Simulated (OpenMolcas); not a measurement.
## Run report: SiH2Br2, excited-state calculation (part 1 of 4)

SiH2Br2, computed with CASPT2/ANO-RCC-VDZ, DKH2 (OpenMolcas 26.06).

The geometry comes from this level: GFN2-xTB.

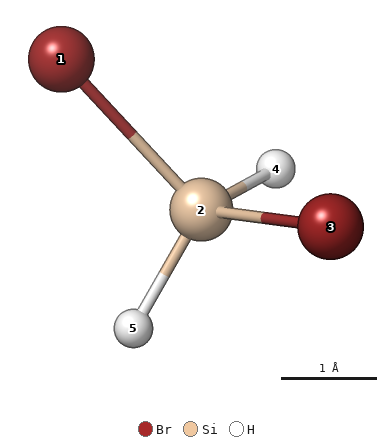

Figure 1. The structure as given in the input (ball-and-stick view, seen at a tilt; atoms are numbered from 1 in the order of the input).

## The input
```
&GATEWAY
COORD
5
bohr
Br    -3.14406963    -2.29499679     0.66208445
Si     0.37235164    -0.11136156     0.12989977
Br    -0.58254587     3.38404595    -1.94942257
H      2.05333861    -1.58718097    -1.43995241
H      1.30092526     0.60949337     2.59739076
BASIS=ANO-RCC-VDZ
GROUP=NoSym
&SEWARD
&RASSCF
FILEORB=$CurrDir/step2.RasOrb
SPIN=1
NACTEL=8 0 0
INACTIVE=39
RAS2=8
CIROOT=3 3 1
ORBLISTING=Nothing
ORBAPPEAR=Compact
&CASPT2
MULTISTATE=all
IMAGINARY=0.2
&RASSI
NROFJOBIPHS=1 all
IPHNAMES
JOBMIX
EJOB
```

Machine: 1 thread of AMD EPYC (Zen 5), 16 GiB of memory available, shared host.

Launch command:
```bash
export MOLCAS_MEM=1860
pymolcas step3.inp > step3.log
```

## Output
```
--- Start Module: gateway ---

                                              &GATEWAY

                       available to each process: 1.9 GB of memory, 1 thread

++    Symmetry information:
      ---------------------

                    Character Table for C1

                             E
                    a        1  x, y, xy, Rz, z, xz, Ry, yz, Rx, I
--

++    Basis set information:
      ----------------------

      Basis set label: BR.ANO-RCC...5S4P1D.

      Electronic valence basis set:
      ------------------
      Associated Effective Charge  35.000000 au
      Associated Actual Charge     35.000000 au
      Nuclear Model: Point charge

      Shell  nPrim  nBasis  Cartesian Spherical Contaminant
         s      20       5        X
         p      17       4        X
         d      11       1                 X

      Basis set label: SI.ANO-RCC...4S3P.

      Electronic valence basis set:
      ------------------
      Associated Effective Charge  14.000000 au
      Associated Actual Charge     14.000000 au
      Nuclear Model: Point charge

      Shell  nPrim  nBasis  Cartesian Spherical Contaminant
         s      17       4        X
         p      12       3        X

      Basis set label: BR.ANO-RCC...5S4P1D.

      Electronic valence basis set:
      ------------------
      Associated Effective Charge  35.000000 au
      Associated Actual Charge     35.000000 au
      Nuclear Model: Point charge

      Shell  nPrim  nBasis  Cartesian Spherical Contaminant
         s      20       5        X
         p      17       4        X
         d      11       1                 X

      Basis set label: H.ANO-RCC...2S.

      Electronic valence basis set:
      ------------------
      Associated Effective Charge   1.000000 au
      Associated Actual Charge      1.000000 au
      Nuclear Model: Point charge

      Shell  nPrim  nBasis  Cartesian Spherical Contaminant
         s       8       2        X
--

++    Molecular structure info:
      -------------------------

                    ************************************************
                    **** Cartesian Coordinates / bohr, angstrom ****
                    ************************************************

     Center  Label                x              y              z                     x              y              z
        1      BR1             -3.144070      -2.294997       0.662084             -1.663770      -1.214460       0.350360
        2      SI2              0.372352      -0.111362       0.129900              0.197040      -0.058930       0.068740
        3      BR3             -0.582546       3.384046      -1.949423             -0.308270       1.790760      -1.031590
        4      H4               2.053339      -1.587181      -1.439952              1.086580      -0.839900      -0.761990
        5      H5               1.300925       0.609493       2.597391              0.688420       0.322530       1.374480

                    ***************************************
                    *    InterNuclear Distances / bohr    *
                    ***************************************

               1 BR1           2 SI2           3 BR3           4 H4            5 H5
    1 BR1      0.000000
    2 SI2      4.173332        0.000000
    3 BR3      6.755213        4.177713        0.000000
    4 H4       5.650895        2.732800        5.649827        0.000000
    5 H5       5.651500        2.733202        5.649701        4.657429        0.000000

                    *******************************************
                    *    InterNuclear Distances / angstrom    *
                    *******************************************

               1 BR1           2 SI2           3 BR3           4 H4            5 H5
    1 BR1      0.000000
    2 SI2      2.208432        0.000000
    3 BR3      3.574705        2.210750        0.000000
    4 H4       2.990325        1.446135        2.989760        0.000000
    5 H5       2.990645        1.446348        2.989693        2.464605        0.000000

                    **************************************
                    *    Valence Bond Angles / degree    *
                    **************************************
                          Atom centers                 Phi
                      4 H4       2 SI2      5 H5       116.88
--

            Nuclear Potential Energy            451.27918122 au

--- Stop Module: gateway /rc=_RC_ALL_IS_WELL_ ---

--- Start Module: seward ---

                                              &SEWARD

                       available to each process: 1.9 GB of memory, 1 thread

               SEWARD will generate:
                  Multipole Moment integrals up to order  2
                  Kinetic Energy integrals
                  Nuclear Attraction integrals (point charge)
                  One-Electron Hamiltonian integrals
                  Velocity integrals
                  Relativistic Douglas-Kroll-Hess integrals:
                    - Parametrization         : EXP
                    - DKH order of Hamiltonian: 2
                    - DKH order of Properties : 0
                         - multipole moment operators
                         - electric potential operators
                         - contact operators
                  Orbital angular momentum around ( -1.4923   0.4357  -0.5153 )
                  Velocity quadrupole around ( -1.4923   0.4357  -0.5153 )
                  Atomic mean-field integrals
                  Two-Electron Repulsion integrals

                   Integrals are discarded if absolute value <: 1.00E-14
                   Integral cutoff threshold is set to       <: 1.00E-16

            Nuclear Potential Energy            451.27918122 au

      Basis set specifications :
      Symmetry species         a
      Basis functions           61

--- Stop Module: seward /rc=_RC_ALL_IS_WELL_ ---
--- Module seward spent 4 seconds ---

--- Start Module: rasscf ---

                                              &RASSCF

                       available to each process: 1.9 GB of memory, 1 thread

      Header of the ONEINT file:
      --------------------------

      OrdInt status: non-squared

      Cartesian coordinates in angstrom:
      -----------------------------------------------------
      No.  Label        X            Y            Z
      -----------------------------------------------------
       1   BR1       -1.66377000  -1.21446000   0.35036000
       2   SI2        0.19704000  -0.05893000   0.06874000
       3   BR3       -0.30827000   1.79076000  -1.03159000
       4   H4         1.08658000  -0.83990000  -0.76199000
       5   H5         0.68842000   0.32253000   1.37448000
      -----------------------------------------------------
      Nuclear repulsion energy =  451.27918122

++    Wave function specifications:
      -----------------------------

      Number of closed shell electrons          78
      Number of electrons in active shells       8
      Max number of holes in RAS1 space          0
      Max nr of electrons in RAS3 space          0
      Number of inactive orbitals               39
      Number of active orbitals                  8
      Number of secondary orbitals              14
      Spin quantum number                      0.0
      State symmetry                             1
--

++    Orbital specifications:
      -----------------------

      Symmetry species                           1
                                                 a
      Frozen orbitals                            0
      Inactive orbitals                         39
      Active orbitals                            8
      RAS1 orbitals                              0
      RAS2 orbitals                              8
      RAS3 orbitals                              0
      Secondary orbitals                        14
      Deleted orbitals                           0
      Number of basis functions                 61
--

++    CI expansion specifications:
      ----------------------------

      Number of CSFs                          1764
      Number of spin combinations             2485
      Number of determinants                  4900
      Number of root(s) required                 3
      Root chosen for geometry opt.              3
      CI roots used                              1     2     3
      weights                                0.333 0.333 0.333
      highest root included in the CI            3
      max. size of the explicit Hamiltonian    200
--

++    Optimization specifications:
      ----------------------------

      RASSCF algorithm: Conventional
      Maximum number of macro iterations       200
      Maximum number of SX iterations          100
      Threshold for RASSCF energy            1.000E-08
      Threshold for max MO rotation          1.000E-01
      Threshold for max BLB element          1.000E-04
      Level shift parameter                  5.000E-01
      Make Quasi-Newton update
--

      The MO-coefficients are taken from the file:
      step2.RasOrb
      Title: RASSCF average (pseudo-natural) orbitals

      Total molecular charge    0.00

      ************************************************************************************************************************
      *                                            Wave function control section                                             *
      ************************************************************************************************************************

                                         RASSCF iterations: Energy and convergence statistics
                                         ----------------------------------------------------

          iter iter root      energy       change     param      element    value   shift minimum  type update hh:mm:ss
 Nr of preliminary CI iterations:   4
      Total energies have been shifted. Add                -5000.00 au
        1   1    4    0  -499.18787104    0.00E+00   1.30E-04   41  55 1 -2.11E-05   0.29   0.00    SX    NO    0:00:00
        2   1    4    0  -499.18787105   -4.18E-09   6.96E-05   36  48 1  4.44E-06   0.29   0.00    SX    NO    0:00:00
        3   1    4    0  -499.18787105   -7.92E-10   4.67E-05   44  48 1 -3.52E-06   0.29   0.00    SX    NO    0:00:00
        4   5    4    0  -499.18787176   -7.11E-07*  1.03E-04   41  55 1  1.96E-05   0.29   0.00    SX    NO    0:00:00
        5   1    4    0  -499.18787176   -2.00E-09   8.38E-05   37  56 1  8.30E-06   0.29   1.44    QN   YES    0:00:00
      Convergence after  5 iterations
        6   1    4    0  -499.18787176   -4.51E-10   8.38E-05   41  55 1 -7.09E-06   0.29   1.44    QN   YES    0:00:00

      ************************************************************************************************************************
                                                      Wave function printout:
                       occupation of active orbitals, and spin coupling of open shells (u,d: Spin up or down)
      ************************************************************************************************************************

      Note: transformation to natural orbitals
      has been made, which may change the order of the CSFs.

      printout of CI-coefficients larger than  0.05 for root  1
      energy=   -5499.361216
      conf/sym  11111111     Coeff  Weight
             1  22220000  -0.98186 0.96405
             3  222u0d00   0.06860 0.00471
            14  u222d000  -0.07612 0.00579
            20  22200200   0.05484 0.00301
            49  u22dud00  -0.07750 0.00601
           108  02222000   0.05821 0.00339

      printout of CI-coefficients larger than  0.05 for root  2
      energy=   -5499.102253
      conf/sym  11111111     Coeff  Weight
             6  22u2d000  -0.11518 0.01327
             7  22u20d00   0.42405 0.17982
            10  2u22d000  -0.86949 0.75602
            11  2u220d00   0.06837 0.00467
            28  22ud2000   0.09164 0.00840
            39  2u2dud00  -0.05079 0.00258
            74  2ud2u00d  -0.05579 0.00311
            79  u2d2ud00  -0.07030 0.00494
            98  ud222000   0.06114 0.00374

      printout of CI-coefficients larger than  0.05 for root  3
      energy=   -5499.100146
      conf/sym  11111111     Coeff  Weight
             6  22u2d000  -0.86961 0.75621
             7  22u20d00  -0.06820 0.00465
            10  2u22d000   0.11509 0.01325
            11  2u220d00   0.42684 0.18219
            38  2u2d2000   0.09484 0.00900
            94  2022u00d  -0.05513 0.00304
            99  ud22ud00  -0.07567 0.00573

      Natural orbitals and occupation numbers for root  1
      sym 1:   1.978391   1.995798   1.996323   1.977247   0.026860   0.017906   0.000107   0.007368

      Natural orbitals and occupation numbers for root  2
      sym 1:   1.981458   1.184136   1.805984   1.975836   0.844790   0.191355   0.005873   0.010568

      Natural orbitals and occupation numbers for root  3
      sym 1:   1.980814   1.802846   1.190405   1.974626   0.842586   0.195365   0.006164   0.007194

      ************************************************************************************************************************
      *                                                    Final results                                                     *
      ************************************************************************************************************************

++    Final optimization conditions:
      ------------------------------

      Average CI energy                           -5499.18787176
      RASSCF energy for state  3                  -5499.10014612
      Super-CI energy                                -0.00000000
      RASSCF energy change                            0.00000000
      Max change in MO coefficients               2.596E-04
      Max non-diagonal density matrix element     8.380E-05
      Maximum BLB matrix element                 -7.093E-06
      (orbital pair  41,  55 in symmetry   1)
      Norm of electronic gradient            3.503E-02
--

      Final state energy(ies):
      ------------------------

::    RASSCF root number  1 Total energy:  -5499.36121606
::    RASSCF root number  2 Total energy:  -5499.10225310
::    RASSCF root number  3 Total energy:  -5499.10014612
      Von Neumann Entropy (Root   1) =  0.21247

      Mulliken population analysis for root number:  1
      -----------------------------------------------

++    Molecular charges:
      ------------------

      Mulliken charges per centre
      ---------------------------

                BR1     SI2     BR3     H4      H5
      Total   35.2352 13.2460 35.2362  1.1413  1.1413

      N-E     -0.2352  0.7540 -0.2362 -0.1413 -0.1413

      Total electronic charge=   86.000000

      Total            charge=   -0.000000
--

      Expectation values of various properties for root number:  1
      -----------------------------------------------------------

++    Molecular properties:
      ---------------------

      Charge (e):
                      =   -0.0000
      Dipole Moment (debye):
      Origin of the operator (angstrom)=   -0.7897    0.2306   -0.2727
                   X=  2.0865E+00               Y= -6.2279E-01               Z=  7.2751E-01           Total=  2.2958E+00
      Quadrupole Moment (debye*angstrom):
      Origin of the operator (angstrom)=   -0.7897    0.2306   -0.2727
                  XX= -5.1338E+01              XY= -2.1807E+00              XZ=  1.4609E+00              YY= -5.6042E+01
                  YZ=  1.3495E+00              ZZ= -5.3276E+01
      In traceless form (debye*angstrom)
                  XX=  3.3209E+00              XY= -3.2711E+00              XZ=  2.1914E+00              YY= -3.7351E+00
                  YZ=  2.0242E+00              ZZ=  4.1416E-01
--

      LoProp population analysis for root number:  1
      -----------------------------------------------

++    LoProp analysis:
      ----------------

++    Static properties:
      ------------------

      LoProp Charges per center

                   BR1      SI2      BR3      H4       H5
      Nuclear     35.0000  14.0000  35.0000   1.0000   1.0000
      Electronic -35.1930 -13.4583 -35.1940  -1.0774  -1.0773

      Total       -0.1930   0.5417  -0.1940  -0.0774  -0.0773
--

      Natural Bond Order analysis for root number:  1
```

The OpenMolcas run behind this (5 atoms in its input) needed 11 s on one thread of AMD EPYC 9R45 (Zen 5). The machine was shared with other jobs, which can slow a run.
